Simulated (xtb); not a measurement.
## Energy and gradient calculation of Al₂H₄O₃

- system: Al₂H₄O₃
- method: GFN0-xTB (xtb 6.7.1)

The geometry was optimised with GFN2-xTB.

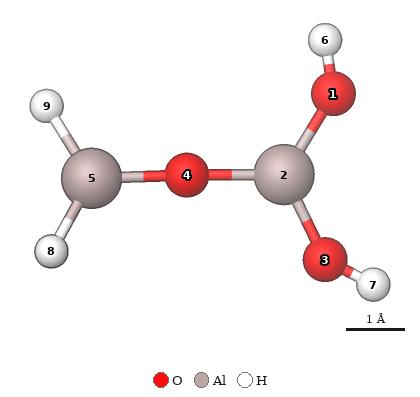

The structure as given in the input (ball-and-stick view, seen on its broad side; atoms are numbered from 1 in the order of the input). Sticks mark near contacts. Bond lengths as drawn: Al–H 1.53 to 1.54 Å, Al–O 1.65 to 1.70 Å and H–O 0.95 Å.

## The input (mol.coord)
```
$coord
      1.234975706692      4.220087248635     -0.799312576742  o
      1.582022019753      1.141492845032     -0.374846074081  al
      4.346768818852     -0.274182253148     -0.537887864661  o
     -0.914997830639     -0.776057607052      0.260634806561  o
     -3.309483031235     -2.727878242407      0.851714682178  al
     -0.060365411325      5.454348638851     -0.850516595815  h
      6.090568402408      0.018702619455     -0.803071242004  h
     -2.810922256954     -5.362823533457      1.952833528558  h
     -5.991325655521     -1.781182145753      0.268137019275  h
$end
```

Launched with:
```bash
xtb mol.coord --chrg 0 --uhf 0 --grad --gfn0 -P 1 | tee xtb.out
```

## What the program printed
```
* xtb version 6.7.1
   ID    Z sym.   atoms
    1    8 o      1, 3, 4
    2   13 al     2, 5
    3    1 h      6-9

           -------------------------------------------------
          |                Calculation Setup                |
           -------------------------------------------------

          program call               : xtb mol.coord --chrg 0 --uhf 0 --grad --gfn0 -P 1
          coordinate file            : mol.coord
          omp threads                :                     1

########################################################################
[WARNING] Please study the warnings concerning your input carefully
-1- prog_main_parseArguments: The use of '--gfn0' is discouraged, please use '--gfn 0' next time
########################################################################

           -------------------------------------------------
          |                 G F N 0 - x T B                 |
           -------------------------------------------------

      * Hamiltonian:
        H0-scaling (s, p, d)           2.000000    2.486800    2.270000
        zeta-weighting                 1.000000
      * Dispersion:
        s8                             2.850000
        a1                             0.800000
        a2                             4.600000
        s9                             0.000000
      * Repulsion:
        kExp                           1.500000
        rExp                           1.000000
      * Coulomb:
        alpha                          0.000000
        third order                    atomic
        anisotropic                    false
      * Polar bond correction:
        rad-shift                      0.053700
        strength                      -0.012900
        en-exp                         3.484700
        en-scale                       0.509700

          ...................................................
          :                      SETUP                      :
          :.................................................:
          :  # basis functions                  40          :
          :  # atomic orbitals                  38          :
          :  # shells                           20          :
          :  # electrons                        28          :
          :  electronic temp.          300.0000000     K    :
          :  accuracy                    1.0000000          :
          :  -> integral cutoff          0.2500000E+02      :
          :  -> integral neglect         0.1000000E-07      :
          ...................................................
  Checking positiv definite overlap ...  done.

         #    Occupation            Energy/Eh            Energy/eV
      -------------------------------------------------------------
         1        2.0000           -0.6987881             -19.0150
       ...           ...                  ...                  ...
         8        2.0000           -0.4674484             -12.7199
         9        2.0000           -0.4566008             -12.4247
        10        2.0000           -0.4444025             -12.0928
        11        2.0000           -0.4394467             -11.9580
        12        2.0000           -0.4392730             -11.9532
        13        2.0000           -0.4349947             -11.8368
        14        2.0000           -0.4336414             -11.8000 (HOMO)
        15                         -0.2497250              -6.7954 (LUMO)
        16                         -0.2317518              -6.3063
        17                         -0.1951243              -5.3096
        18                         -0.1840037              -5.0070
        19                         -0.1691664              -4.6033
       ...                                ...                  ...
        38                          2.2877511              62.2529
      -------------------------------------------------------------
                  HL-Gap            0.1839164 Eh            5.0046 eV
             Fermi-level            0.0000000 Eh            0.0000 eV

 EHT (total)                   0 d,  0 h,  0 min,  0.002 sec
 EHT setup                      ...        0 min,  0.000 sec (  1.940%)
 Coordination number            ...        0 min,  0.000 sec (  0.925%)
 EEQ model density              ...        0 min,  0.000 sec (  1.010%)
 D4 Dispersion                  ...        0 min,  0.000 sec (  3.760%)
 Integral evaluation            ...        0 min,  0.001 sec ( 25.710%)
 Cholesky factorization         ...        0 min,  0.000 sec (  2.526%)
 Zeroth order Hamiltonian       ...        0 min,  0.000 sec ( 15.393%)
 Gradient calculation           ...        0 min,  0.001 sec ( 43.693%)

         :::::::::::::::::::::::::::::::::::::::::::::::::::::
         ::                     SUMMARY                     ::
         :::::::::::::::::::::::::::::::::::::::::::::::::::::
         :: total energy             -14.671964120022 Eh    ::
         :: gradient norm              0.011891844730 Eh/a0 ::
         :: HOMO-LUMO gap              5.004619974919 eV    ::
         ::.................................................::
         :: H0 energy                -14.604647773312 Eh    ::
         :: repulsion energy           0.099575651214 Eh    ::
         :: electrostat energy        -0.164978944102 Eh    ::
         :: -> Gsolv                   0.000000000000 Eh    ::
         ::    -> Gsasa                0.000000000000 Eh    ::
         ::    -> Gshift               0.000000000000 Eh    ::
         :: dispersion energy         -0.001913053822 Eh    ::
         :: short-range corr.          0.000000000000 Eh    ::
         :: add. restraining           0.000000000000 Eh    ::
         :: total charge              -0.000000000000 e     ::
         :::::::::::::::::::::::::::::::::::::::::::::::::::::

           -------------------------------------------------
          |                Property Printout                |
           -------------------------------------------------

    * Orbital Energies and Occupations

         #    Occupation            Energy/Eh            Energy/eV
      -------------------------------------------------------------
         1        2.0000           -0.6987881             -19.0150
         2        2.0000           -0.6926525             -18.8480
         3        2.0000           -0.6742809             -18.3481
         4        2.0000           -0.5535356             -15.0625
         5        2.0000           -0.5268260             -14.3357
         6        2.0000           -0.5207186             -14.1695
         7        2.0000           -0.5197146             -14.1422
         8        2.0000           -0.4674484             -12.7199
         9        2.0000           -0.4566008             -12.4247
        10        2.0000           -0.4444025             -12.0928
        11        2.0000           -0.4394467             -11.9580
        12        2.0000           -0.4392730             -11.9532
        13        2.0000           -0.4349947             -11.8368
        14        2.0000           -0.4336414             -11.8000 (HOMO)
        15                         -0.2497250              -6.7954 (LUMO)
        16                         -0.2317518              -6.3063
        17                         -0.1951243              -5.3096
        18                         -0.1840037              -5.0070
        19                         -0.1691664              -4.6033
        20                         -0.1536967              -4.1823
        21                         -0.1470912              -4.0026
        22                         -0.1323650              -3.6018
        23                         -0.1230712              -3.3489
        24                         -0.0965128              -2.6262
        25                         -0.0692495              -1.8844
       ...                                ...                  ...
        38                          2.2877511              62.2529
      -------------------------------------------------------------
                  HL-Gap            0.1839164 Eh            5.0046 eV
             Fermi-level            0.0000000 Eh            0.0000 eV

     #   Z          covCN         q      C6AA      α(0)
     1   8          1.542    -0.578    24.564     6.698
     2  13          2.315     0.518   147.616    24.774
     3   8          1.542    -0.563    24.212     6.650
     4   8          1.469    -0.426    21.394     6.245
     5  13          2.609     0.349   138.832    23.006
     6   1          0.808     0.351     0.586     1.202
     7   1          0.808     0.355     0.577     1.193
     8   1          0.884    -0.000     3.076     2.745
     9   1          0.883    -0.005     3.149     2.778

 Mol. C6AA /au·bohr⁶  :       1827.189245
 Mol. C8AA /au·bohr⁸  :      97815.891031
 Mol. α(0) /au        :         75.292144

Wiberg/Mayer (AO) data.
largest (>0.10) Wiberg bond orders for each atom

 ---------------------------------------------------------------------------
     #   Z sym  total        # sym  WBO       # sym  WBO       # sym  WBO
 ---------------------------------------------------------------------------
     1   8      2.065 --     2      1.029     6      0.969
     2  13      3.035 --     3      1.040     1      1.029     4      0.927
     3   8      2.072 --     2      1.040     7      0.972
     4   8      2.149 --     5      1.115     2      0.927
     5  13      2.900 --     4      1.115     8      0.888     9      0.886
     6   1      0.976 --     1      0.969
     7   1      0.976 --     3      0.972
     8   1      0.902 --     5      0.888
     9   1      0.901 --     5      0.886
 ---------------------------------------------------------------------------

Topologies differ in total number of bonds
Writing topology from bond orders to xtbtopo.mol

 dipole moment from electron density (au)
     X       Y       Z
   0.3957   0.7402  -0.1636  total (Debye):    2.173

           -------------------------------------------------
          | TOTAL ENERGY              -14.671964120022 Eh   |
          | GRADIENT NORM               0.011891844730 Eh/α |
          | HOMO-LUMO GAP               5.004619974919 eV   |
           -------------------------------------------------

------------------------------------------------------------------------
------------------------------------------------------------------------
 total:
 *  cpu-time:     0 d,  0 h,  0 min,  0.011 sec
 * ratio c/w:     1.000 speedup
 SCF:
 *  cpu-time:     0 d,  0 h,  0 min,  0.002 sec
 * ratio c/w:     0.999 speedup
```

## Standard error
```
normal termination of xtb
```

## Key numbers

| quantity | value |
| --- | --- |
| outcome | converged |
| electrons treated | 28 |
| total energy | −14.671964 hartree |
| dispersion energy | −0.001913 hartree |
| basis functions | 40 |
| largest force | 0.270 eV/Å |
| HOMO | −11.80 eV |
| LUMO | −6.80 eV |
| dipole moment | 2.17 D |
| hardware | 1 thread of Arm Neoverse V1, 24 GiB of memory available, shared host |
| peak memory | 0.072 GiB |
